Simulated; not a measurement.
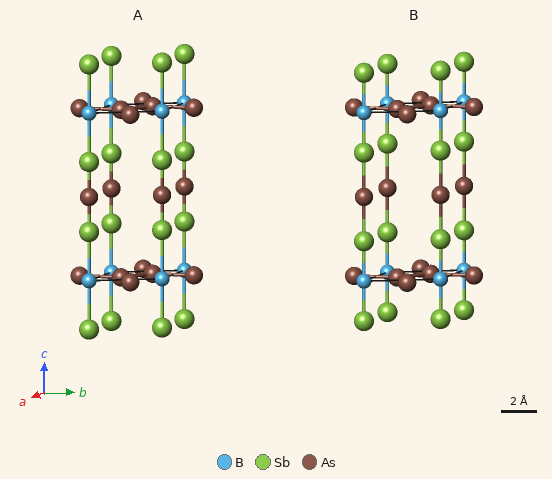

Two geometries of crystalline BSb₂As₃ (a generated structure, set up in P6/mmm) (coarse preliminary run), drawn at one scale. One is the start of a relaxation, the other its converged end. The picture is a ball-and-stick view of the cell of the calculation, seen slightly off an axis.

The calculation used an electronic-structure code, DFT PBE, scalar-relativistic, plane waves, PAW. Set-up: plane-wave cutoff 420 eV; k-point mesh 6 × 6 × 2; occupations gaussian; smearing width 0.1 eV; no spin polarisation; cell and atoms relaxed; force threshold 0.04 eV/Å; at most 70 steps.

Which geometry has the lower energy?

Answer. Structure B is the relaxed one. After 6 accepted moves (7 points after the start) the energy has fallen by 763 meV per atom. The largest force component goes from 11 to 0.021 eV/Å. The pressure goes from 18.15 to 0.02 GPa. At 1 point the geometry stayed and the basis and grid were re-selected for the new cell (energy shift of 0.7 meV per atom at most each time). The largest moves relative to the cell, 0.53 Å, are those of Sb atoms. As and B stay in place. The drawn cell changes as follows: a = b 4.334 → 4.548 Å (+4.9 %), c 9.780 → 9.836 Å (+0.6 %); the volume changes by +10.7 %. Some distances before and after: As–Sb 2.044 → 2.588 Å, B–Sb 2.846 → 2.330 Å, As–As 2.502 → 2.626 Å. The space group stays P6/mmm (No. 191). Cost: 61 s on 1 thread of Intel(R) Xeon(R) Processor @ 2.70GHz, with other jobs on the host, peak memory 0.51 GiB.
